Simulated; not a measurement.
# KNa2: a trial structure relaxed, part 3 of 3

Aim: relax KNa2 from this start, cubic Laves (C15) type (Fd-3m, No. 227), and see where it ends.

DFT PBE, scalar-relativistic, plane waves, PAW. Earlier steps stand in the parts before.

## (7) Random kick, then relaxation

Atoms are moved at random (σ = 0.1 Å a coordinate) and the cell is strained at random by about 1.5 %.

input.yaml reads:

```yaml
crystal:
  lattice:
    - [0.0649057892, 5.1018220555, 5.2626191955]
    - [5.1461814545, 0.0910429432, 5.2364820415]
    - [5.2241809796, 5.1536844266, 0.0130434181]
  atoms:
    - { symbol: K, position: [0.4936196439, 0.5037434856, 0.5051578674] }
    - { symbol: K, position: [0.7623894468, 0.7490590203, 0.7500931004] }
    - { symbol: Na, position: [0.1339259417, 0.1144183679, 0.1182750929] }
    - { symbol: Na, position: [0.6196060655, 0.1339619996, 0.1030449763] }
    - { symbol: Na, position: [0.1313096376, 0.1249499913, 0.6247546467] }
    - { symbol: Na, position: [0.1091492644, 0.6238671353, 0.1486743163] }
basis:
  ecutwfc: 420
kpoints:
  mp_grid: { grid: [4, 4, 4] }
hamiltonian:
  xc: pbe
scf:
  occupations: { method: gaussian, width: 0.1 }
output:
  forces: true
  stress: true
  eigenvalues: true
relax:
  adjacent_minimum: "off"
  f_tol: 0.015
  max_steps: 120
  cell: { stress_tol: 0.15 }
```

Started as:

```sh
$ dft run input.yaml --threads 1 --pin off --max-ram 2560MiB --backend cpu --events-out ev --progress --plain --runs-dir out
```

The program printed:

```text
Warning: RAYON_NUM_THREADS=1 ignored (pool sized by the plan → 1); use --threads N
Engine: dft, aarch64-unknown-linux-gnu
Pseudopotentials: kind: paw
Pseudopotential: K, paw, valence charge 9, recommended cutoff 420 eV (normal), K.paw
Pseudopotential: Na, paw, valence charge 9, recommended cutoff 420 eV (normal), Na.paw
Functional definition: PBE
  parameter kappa = 0.804
  parameter beta = 0.06672455060314922
  exchange = pbe_x(kappa = kappa, mu = beta*pi^2/3)
  correlation = pbe_c(beta = beta)
Crystal: 6 atoms, lattice volume = 274.544 Å³
Basis set: ecut = 420 eV, 5361 PW (Γ), exchange–correlation on 100×100×100 points (8 copies of the dense FFT grid, shifted against one another)
Bands: 33, of which v1, the nominal top of the filled ones, is band 27 counted from 1 (26 counted from 0)
Symmetry: 1 space group operations
Space group: P1 (ITA 1), of the structure as read, at distance tolerance 6.5e-5 Å
k-points: 36 of 64 (time reversal used)
Non-local potential: K, projectors of the file, l = 0: 3, l = 1: 2, l = 2: 2
Non-local potential: Na, projectors of the file, l = 0: 3, l = 1: 2, l = 2: 1
PAW form: soft (Blöchl's): semilocal exchange-correlation on the pseudo side does not see the compensation charge
PAW one-centre angular grid: K, 110 points (default); XC on 64 Gauss nodes
PAW one-centre angular grid: Na, 110 points (default); XC on 64 Gauss nodes
Initial density: superposition of atomic densities (neutral atoms: chi_scale 0, normalization atom), corrected by the library's trained network
Initial wavefunctions: pseudopotential atomic-orbital guess
Functional: x = pbe(κ = 0.804, μ = 0.2195149727645171), c = pbe(β = 0.06672455060314922)
SCF iter   1: F=—  HF=-9021.243264 eV  |F-HF|=—  |Δ(HF+E_count)|=         —  Δρ=5.70e-4  dr2=5.10e-3  ethr=1.77e-3  ⟨swp⟩=7.4  Hψ=5649  notcnv=0
preconditioner: auto → Kerker (q_TF=auto, 2.081 Å⁻¹)  [metal: Δε(μ)=0.048 eV  Ē_g=2.644 eV  σ=0.100 eV  W_gap=0.27  n_scr=50 (ndim 8)  ℏωp=5.5 eV  f_vac=0.000  D(μ)=4.25/eV (n_scr^D=14)]
SCF iter   2: F=—  HF=-9021.242357 eV  |F-HF|=—  |Δ(HF+E_count)|=   9.07e-4  Δρ=4.16e-4  dr2=3.36e-3  ethr=9.44e-6  ⟨swp⟩=1.8  Hψ=1682  notcnv=0
SCF iter   3: F=—  HF=-9021.241589 eV  |F-HF|=—  |Δ(HF+E_count)|=   7.68e-4  Δρ=2.15e-4  dr2=5.64e-4  ethr=6.22e-6  ⟨swp⟩=2.0  Hψ=1284  notcnv=0
SCF iter   4: F=—  HF=-9021.241359 eV  |F-HF|=—  |Δ(HF+E_count)|=   2.29e-4  Δρ=7.90e-5  dr2=2.63e-5  ethr=1.04e-6  ⟨swp⟩=3.0  Hψ=2081  notcnv=0
SCF iter   5: F=—  HF=-9021.241357 eV  |F-HF|=—  |Δ(HF+E_count)|=   2.70e-6  Δρ=2.66e-5  dr2=4.40e-6  ethr=4.88e-8  ⟨swp⟩=3.0  Hψ=2238  notcnv=0
SCF iter   6: F=—  HF=-9021.241356 eV  |F-HF|=—  |Δ(HF+E_count)|=   2.30e-7  Δρ=8.34e-6  dr2=4.47e-7  ethr=8.15e-9  ⟨swp⟩=2.0  Hψ=1260  notcnv=0
SCF iter   7: F=-9021.241356 eV  HF=-9021.241356 eV  |F-HF|=9.34e-9  |Δ(HF+E_count)|=   3.37e-8  Δρ=3.26e-6  dr2=2.01e-8  ethr=1.85e-10  ⟨swp⟩=8.2  Hψ=5355  notcnv=0
SCF 1 converged in 7 iterations: F = -9021.241356 eV  dr2 = 2.01e-8
relax step   1: F+E_penalty+E_count = -9021.24135639 eV  Δ(F+E_penalty+E_count) = +0.000e0 eV  max|allowed force component| = 6.526e-2 eV/Å  Δτ_max = 0.0000 Å  P = +0.340 GPa  Ω = 274.544 Å³  (7 SCF iters, dr2 threshold 1.00e-7 eV, accepted)
Crystal: 6 atoms, lattice volume = 277.335 Å³
Basis set: ecut = 420 eV, 5421 PW (Γ), exchange–correlation on 100×100×100 points (8 copies of the dense FFT grid, shifted against one another)
Initial density: handed on by an earlier stage of this run
Initial wavefunctions: those handed on with the density
iter 1 solved again at ethr=3.10e-7 eV; its pass at ethr=3.10e-3 eV (dr2=1.67e-4 eV) is discarded
SCF iter   1: F=—  HF=-9021.252771 eV  |F-HF|=—  |Δ(HF+E_count)|=         —  Δρ=1.30e-4  dr2=1.23e-4  ethr=3.10e-7  ⟨swp⟩=3.0  Hψ=6051  notcnv=0
preconditioner: auto → Kerker (q_TF=auto, 2.077 Å⁻¹)  [metal: Δε(μ)=0.050 eV  Ē_g=2.623 eV  σ=0.100 eV  W_gap=0.27  n_scr=50 (ndim 8)  ℏωp=5.5 eV  f_vac=0.000  D(μ)=4.18/eV (n_scr^D=14)]
SCF iter   2: F=—  HF=-9021.252764 eV  |F-HF|=—  |Δ(HF+E_count)|=   6.84e-6  Δρ=8.81e-5  dr2=7.21e-5  ethr=2.28e-7  ⟨swp⟩=1.0  Hψ=1188  notcnv=0
SCF iter   3: F=—  HF=-9021.252754 eV  |F-HF|=—  |Δ(HF+E_count)|=   1.02e-5  Δρ=2.79e-5  dr2=1.00e-5  ethr=1.33e-7  ⟨swp⟩=1.4  Hψ=1209  notcnv=0
SCF iter   4: F=—  HF=-9021.252752 eV  |F-HF|=—  |Δ(HF+E_count)|=   1.56e-6  Δρ=1.09e-5  dr2=6.18e-7  ethr=1.86e-8  ⟨swp⟩=2.0  Hψ=1303  notcnv=0
SCF iter   5: F=-9021.252752 eV  HF=-9021.252752 eV  |F-HF|=1.89e-8  |Δ(HF+E_count)|=   9.66e-8  Δρ=3.49e-6  dr2=5.65e-8  ethr=8.47e-10  ⟨swp⟩=6.1  Hψ=4325  notcnv=0
SCF 2 converged in 5 iterations: F = -9021.252752 eV  dr2 = 5.65e-8
relax step   2: F+E_penalty+E_count = -9021.25275211 eV  Δ(F+E_penalty+E_count) = -1.140e-2 eV  max|allowed force component| = 5.397e-2 eV/Å  Δτ_max = 0.0242 Å  P = +0.266 GPa  Ω = 277.335 Å³  energy of the carried Pulay correction = -2.168e-5 eV  (5 SCF iters, dr2 threshold 4.57e-7 eV, accepted)
Crystal: 6 atoms, lattice volume = 287.825 Å³
Basis set: ecut = 420 eV, 5675 PW (Γ), exchange–correlation on 100×100×100 points (8 copies of the dense FFT grid, shifted against one another)
iter 1 solved again at ethr=3.45e-6 eV; its pass at ethr=3.10e-3 eV (dr2=1.86e-3 eV) is discarded
SCF iter   1: F=—  HF=-9021.275545 eV  |F-HF|=—  |Δ(HF+E_count)|=         —  Δρ=5.14e-4  dr2=1.89e-3  ethr=3.45e-6  ⟨swp⟩=2.0  Hψ=6949  notcnv=0
preconditioner: auto → Resta (q_TF=auto, 2.064 Å⁻¹)  ε∞=5.3  [insulator: Δε(μ)=0.100 eV  Ē_g=2.575 eV  σ=0.100 eV  W_gap=0.51  n_scr=50 (ndim 8)  ℏωp=5.4 eV  f_vac=0.000  D(μ)=3.96/eV (n_scr^D=14)  ε∞_Penn≈5.3]
SCF iter   2: F=—  HF=-9021.275359 eV  |F-HF|=—  |Δ(HF+E_count)|=   1.87e-4  Δρ=3.19e-4  dr2=8.51e-4  ethr=3.45e-6  ⟨swp⟩=1.0  Hψ=1188  notcnv=0
SCF iter   3: F=—  HF=-9021.275239 eV  |F-HF|=—  |Δ(HF+E_count)|=   1.19e-4  Δρ=6.62e-5  dr2=1.70e-5  ethr=1.58e-6  ⟨swp⟩=2.0  Hψ=1299  notcnv=0
SCF iter   4: F=—  HF=-9021.275233 eV  |F-HF|=—  |Δ(HF+E_count)|=   6.08e-6  Δρ=2.22e-5  dr2=1.89e-6  ethr=3.15e-8  ⟨swp⟩=2.0  Hψ=2057  notcnv=0
SCF iter   5: F=-9021.275234 eV  HF=-9021.275234 eV  |F-HF|=2.09e-8  |Δ(HF+E_count)|=   4.19e-7  Δρ=5.83e-6  dr2=1.63e-7  ethr=5.55e-10  ⟨swp⟩=8.6  Hψ=5224  notcnv=0
SCF 3 converged in 5 iterations: F = -9021.275234 eV  dr2 = 1.63e-7
relax step   3: F+E_penalty+E_count = -9021.27523364 eV  Δ(F+E_penalty+E_count) = -2.248e-2 eV  max|allowed force component| = 9.791e-3 eV/Å  Δτ_max = 0.1055 Å  P = +0.021 GPa  Ω = 287.825 Å³  energy of the carried Pulay correction = -1.012e-4 eV  (5 SCF iters, dr2 threshold 3.00e-7 eV, accepted)
Crystal: 6 atoms, lattice volume = 289.171 Å³
Basis set: ecut = 420 eV, 5697 PW (Γ), exchange–correlation on 100×100×100 points (8 copies of the dense FFT grid, shifted against one another)
iter 1 solved again at ethr=3.09e-7 eV; its pass at ethr=3.10e-3 eV (dr2=1.67e-4 eV) is discarded
SCF iter   1: F=—  HF=-9021.275973 eV  |F-HF|=—  |Δ(HF+E_count)|=         —  Δρ=1.14e-4  dr2=7.70e-5  ethr=3.09e-7  ⟨swp⟩=3.3  Hψ=6278  notcnv=0
preconditioner: auto → Resta (q_TF=auto, 2.063 Å⁻¹)  ε∞=5.3  [insulator: Δε(μ)=0.124 eV  Ē_g=2.571 eV  σ=0.100 eV  W_gap=0.59  n_scr=50 (ndim 8)  ℏωp=5.3 eV  f_vac=0.000  D(μ)=3.95/eV (n_scr^D=14)  ε∞_Penn≈5.3]
SCF iter   2: F=—  HF=-9021.275965 eV  |F-HF|=—  |Δ(HF+E_count)|=   7.09e-6  Δρ=6.99e-5  dr2=3.46e-5  ethr=1.43e-7  ⟨swp⟩=1.0  Hψ=1188  notcnv=0
SCF iter   3: F=—  HF=-9021.275961 eV  |F-HF|=—  |Δ(HF+E_count)|=   4.27e-6  Δρ=1.91e-5  dr2=9.50e-7  ethr=6.40e-8  ⟨swp⟩=2.9  Hψ=1783  notcnv=0
SCF iter   4: F=—  HF=-9021.275958 eV  |F-HF|=—  |Δ(HF+E_count)|=   2.74e-6  Δρ=6.33e-6  dr2=1.41e-7  ethr=1.76e-9  ⟨swp⟩=2.0  Hψ=1961  notcnv=0
SCF iter   5: F=—  HF=-9021.275959 eV  |F-HF|=—  |Δ(HF+E_count)|=   4.06e-8  Δρ=1.42e-6  dr2=8.65e-9  ethr=2.62e-10  ⟨swp⟩=2.0  Hψ=1305  notcnv=0
SCF iter   6: F=—  HF=-9021.275959 eV  |F-HF|=—  |Δ(HF+E_count)|=   2.29e-9  Δρ=4.08e-7  dr2=8.39e-10  ethr=1.60e-11  ⟨swp⟩=3.0  Hψ=2222  notcnv=0
SCF iter   7: F=-9021.275959 eV  HF=-9021.275959 eV  |F-HF|=3.46e-11  |Δ(HF+E_count)|=  2.42e-10  Δρ=1.61e-7  dr2=5.17e-11  ethr=1.00e-12  ⟨swp⟩=5.1  Hψ=3793  notcnv=0
SCF 4 converged in 7 iterations: F = -9021.275959 eV  dr2 = 5.17e-11
relax step   4: F+E_penalty+E_count = -9021.27595852 eV  Δ(F+E_penalty+E_count) = -7.249e-4 eV  max|allowed force component| = 1.548e-3 eV/Å  Δτ_max = 0.0256 Å  P = -0.006 GPa  Ω = 289.171 Å³  energy of the carried Pulay correction = -1.112e-4 eV  (7 SCF iters, accepted)
Initial wavefunctions: pseudopotential atomic-orbital guess (no wavefunctions were taken with the density)
iter 1 solved again at ethr=3.11e-8 eV; its pass at ethr=3.10e-3 eV (dr2=1.68e-5 eV) is discarded
SCF iter   1: F=—  HF=-9021.270124 eV  |F-HF|=—  |Δ(HF+E_count)|=         —  Δρ=3.23e-4  dr2=1.28e-5  ethr=3.11e-8  ⟨swp⟩=3.5  Hψ=9432  notcnv=0
preconditioner: auto → Resta (q_TF=auto, 2.063 Å⁻¹)  ε∞=5.3  [insulator: Δε(μ)=0.124 eV  Ē_g=2.572 eV  σ=0.100 eV  W_gap=0.59  n_scr=50 (ndim 8)  ℏωp=5.3 eV  f_vac=0.000  D(μ)=3.95/eV (n_scr^D=14)  ε∞_Penn≈5.3]
SCF iter   2: F=—  HF=-9021.274772 eV  |F-HF|=—  |Δ(HF+E_count)|=   4.65e-3  Δρ=1.63e-4  dr2=1.64e-6  ethr=2.37e-8  ⟨swp⟩=2.1  Hψ=1976  notcnv=0
SCF iter   3: F=—  HF=-9021.275975 eV  |F-HF|=—  |Δ(HF+E_count)|=   1.20e-3  Δρ=3.37e-5  dr2=4.80e-7  ethr=3.03e-9  ⟨swp⟩=2.6  Hψ=2244  notcnv=0
SCF iter   4: F=—  HF=-9021.276025 eV  |F-HF|=—  |Δ(HF+E_count)|=   5.06e-5  Δρ=7.07e-6  dr2=1.49e-7  ethr=8.88e-10  ⟨swp⟩=2.0  Hψ=1901  notcnv=0
SCF iter   5: F=—  HF=-9021.276027 eV  |F-HF|=—  |Δ(HF+E_count)|=   1.89e-6  Δρ=1.33e-6  dr2=2.37e-8  ethr=2.77e-10  ⟨swp⟩=2.0  Hψ=1303  notcnv=0
SCF iter   6: F=—  HF=-9021.276027 eV  |F-HF|=—  |Δ(HF+E_count)|=   1.39e-8  Δρ=4.30e-7  dr2=3.35e-9  ethr=4.38e-11  ⟨swp⟩=2.0  Hψ=1305  notcnv=0
SCF iter   7: F=-9021.276027 eV  HF=-9021.276027 eV  |F-HF|=7.28e-11  |Δ(HF+E_count)|=  5.86e-10  Δρ=1.49e-7  dr2=1.38e-10  ethr=1.00e-12  ⟨swp⟩=4.0  Hψ=4180  notcnv=0
SCF 5 converged in 7 iterations: F = -9021.276027 eV  dr2 = 1.38e-10
relax step   5: F+E_penalty+E_count = -9021.27602702 eV  Δ(F+E_penalty+E_count) = -6.850e-5 eV  max|allowed force component| = 1.548e-3 eV/Å  Δτ_max = 0.0000 Å  P = -0.007 GPa  Ω = 289.171 Å³  stress off target by 2.51e-2 GPa  SCF on the basis re-selected at this cell (its energy is not comparable with the rows above)  (7 SCF iters)
basis re-selected at this cell: Δ(F+E_penalty+E_count) = -6.850e-5 eV, ΔP = -0.001 GPa vs the last step (what re-selecting the basis moved, of the pressure what is left beyond the Pulay correction that the steps carried, after the strain that the cell walked since its last selection, with what the two solves' SCF thresholds leave and, on support functions, any second-order correction that the steps lacked; it is no measure of the basis error at this ecutwfc). This SCF's stress stands 2.51e-2 GPa from its target on what of the cell is left free (relax.cell.stress_tol is 1.50e-1 GPa) and its largest allowed force component is 1.55e-3 eV/Å (relax.f_tol is 1.50e-2 eV/Å): within both
SCF converged after 7 iterations
Free energy (F): -9021.276027 eV
Harris-Foulkes:  -9021.276027 eV  (|F-HF|=7.28e-11)
Internal energy: -9021.256299 eV  (E = F + TS)
E sigma→0 (E₀):  -9021.266163 eV
Entropy (-TS):   -0.019728 eV (-3.288 meV/atom)
Fermi energy:    1.963683 eV
--- Per-component energies (eV) ---
  E_band       = -1245.442786
  E_kinetic    = 985.528225
  E_local      = -7440.870835  (includes V_loc(G=0)·N_el)
  E_nonlocal   = 486.128396
  E_hartree    = 2732.346977
  E_xc         = -421.063018
  E_vxc        = -523.372609  (∫ρ·V_xc dr)
  E_paw        = -2616.364417  (= ΣΔE_a)
  E_vpaw       = -217.549299  (= ΣTr[D̂ρ^β])
  E_aug_tail   = -0.000117  (compensation charges beyond the density's cutoff)
  E_ewald      = -2746.961510
  E_smearing   = -0.019728  (= −TS)
  E_closure    = -0.000000  (closes the sum)
  Σ components = -9021.276027   (vs F -9021.276027, Δ=0.00e0)
--- Forces (eV/Å), atoms counted from 1 ---
  atom   1  K      0.00058988    -0.00053587    -0.00007979
  atom   2  K     -0.00023711     0.00125480     0.00042732
  atom   3  Na    -0.00082138     0.00054734     0.00040242
  atom   4  Na    -0.00040052     0.00019679    -0.00106971
  atom   5  Na     0.00142846    -0.00154801     0.00002136
  atom   6  Na    -0.00055927     0.00008493     0.00029808
  max |Σ_I F_I| component: 3.32e-7 eV/Å
--- Stress (GPa, compression-positive) ---
       -0.007378      -0.013573       0.001782
       -0.013573       0.010934      -0.005074
        0.001782      -0.005074      -0.024355
  P = ⅓ Tr σ = -0.0069 GPa (-0.069 kbar)
--- Band table (eV; the first three rows and the last of 36) ---
  k-point 0: bands = ["-51.2570", "-51.2560", "-51.2553", "-51.2549", "-30.0908", "-30.0868", "-23.1903", "-23.1877", "-23.1873", "-23.1868", "-23.1856", "-23.1852", "-23.1749", "-23.1746", "-23.1740", "-23.1599", "-23.1595", "-23.1588", "-13.5914", "-13.5885", "-13.5883", "-13.5644", "-13.5628", "-13.5621", "-1.0131", "2.7491", "2.8013", "2.8150", "2.8500", "3.0144", "3.0257", "3.0642", "3.5185"]
  k-point 1: bands = ["-51.2569", "-51.2560", "-51.2554", "-51.2549", "-30.0904", "-30.0872", "-23.1886", "-23.1870", "-23.1862", "-23.1852", "-23.1845", "-23.1841", "-23.1761", "-23.1760", "-23.1743", "-23.1634", "-23.1602", "-23.1592", "-13.5926", "-13.5897", "-13.5881", "-13.5639", "-13.5626", "-13.5610", "-0.7438", "1.3284", "2.5085", "2.5493", "2.5653", "3.0946", "3.1435", "3.6971", "3.7048"]
  k-point 2: bands = ["-51.2567", "-51.2561", "-51.2555", "-51.2549", "-30.0899", "-30.0878", "-23.1882", "-23.1867", "-23.1859", "-23.1820", "-23.1807", "-23.1797", "-23.1790", "-23.1785", "-23.1743", "-23.1694", "-23.1606", "-23.1595", "-13.5938", "-13.5910", "-13.5878", "-13.5644", "-13.5616", "-13.5598", "-0.0897", "0.2169", "2.4118", "2.4558", "2.4622", "2.8722", "2.9207", "3.3979", "4.3899"]
  k-point 35: bands = ["-51.2566", "-51.2564", "-51.2554", "-51.2549", "-30.0899", "-30.0878", "-23.1882", "-23.1865", "-23.1860", "-23.1826", "-23.1811", "-23.1794", "-23.1788", "-23.1784", "-23.1743", "-23.1697", "-23.1603", "-23.1595", "-13.5939", "-13.5911", "-13.5873", "-13.5643", "-13.5618", "-13.5598", "-0.0934", "0.2139", "2.4150", "2.4605", "2.4685", "2.8734", "2.9295", "3.4021", "4.4025"]
--- Relaxed structure (4 steps of the walk, 4 accepted, 1 SCFs on fresh bases) ---
  F+E_penalty+E_count = -9021.27602702 eV   max|allowed force component| = 1.548e-3 eV/Å   (the final SCF, on the basis selected at the relaxed cell)
  cell:  # Å, volume = 289.1709 Å³
    - [0.016945596685990785, 5.227102194157045, 5.295119386314431]
    - [5.243366793428144, 0.036380293305299155, 5.275882936537865]
    - [5.273321358344548, 5.237279658636916, 0.0065538727406852]
  atoms:
    - { symbol: K, position: [0.5001743840502173, 0.5000793296805669, 0.4998760392631385] }
    - { symbol: K, position: [0.7497303324514565, 0.7499040049894051, 0.7499965750445973] }
    - { symbol: Na, position: [0.12469367844400112, 0.12523391131229508, 0.125127191853681] }
    - { symbol: Na, position: [0.62505375918307, 0.12552489732425876, 0.12450333177359524] }
    - { symbol: Na, position: [0.12576674157969903, 0.12422718533803975, 0.6250339396837092] }
    - { symbol: Na, position: [0.12458110419155546, 0.6250306713554342, 0.12546292238127849] }
```

Run time: 2.5 min. Hardware: 1 thread of Arm Neoverse V1, shared host; peak memory 0.56 GiB.

Step by step:

```
step  E - E(step 1) (eV/cell)  largest force component (eV/Å)  pressure (GPa)  volume (Å³)
   1                   0.0000                          0.0653            0.34       274.54
   2                  -0.0114                          0.0540            0.27       277.34
   3                  -0.0339                          0.0098            0.02       287.83
   4                  -0.0346                          0.0015           -0.01       289.17
   5                  -0.0347                          0.0015           -0.01       289.17
```

Step 1 is the start. Step 5 repeats the geometry before it on a plane-wave basis chosen anew for that cell, so its energy need not be comparable with the rows above.

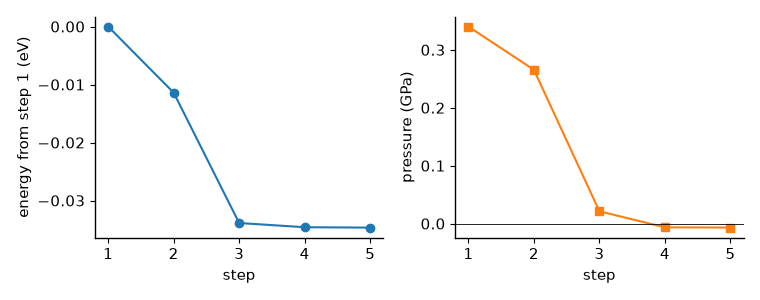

Energy and pressure along the relaxation.

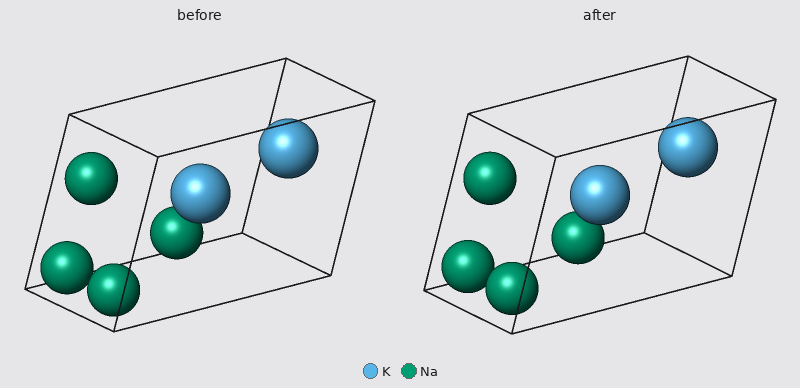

Before and after, at one scale.

|  | before | after | change |
| --- | --- | --- | --- |
| a (Å) | 7.330 | 7.441 | +1.5 % |
| b (Å) | 7.342 | 7.438 | +1.3 % |
| c (Å) | 7.338 | 7.432 | +1.3 % |
| α (°) | 59.41 | 59.72 | +0.5 % |
| β (°) | 60.24 | 60.18 | -0.1 % |
| γ (°) | 58.21 | 59.35 | +2.0 % |
| volume (Å³/atom) | 45.76 | 48.20 | +5.3 % |
| shortest distance (Å) | 3.544 | 3.683 | +3.9 % |
| space group (0.01 Å) | P1 | P1 | same |

Change from the reference: +0.1 meV/atom, +0.1 % in volume, space group C2/c at a tolerance of 0.1 Å. The structure came back, so it is at least locally stable in this cell.

## (8) Results

This closing draws on all 3 parts. Changes of volume or cell count from the first structure of part 1.

Formation energies count from the elements, computed with the same settings in runs not shown here.

| quantity | value |
| --- | --- |
| cell (conventional) | a = 10.493 Å, b = 10.493 Å, c = 10.493 Å, α = 90.00°, β = 90.00°, γ = 90.00° |
| space group | Fd-3m (No. 227) |
| volume | 48.13 Å³/atom |
| gap on the mesh | none (metal) |
| formation energy from the elements | -0.006 eV/atom |

The space group stayed Fd-3m, and from the first guess the volume went from 26.25 to 48.13 Å³/atom. Its formation energy is near zero.
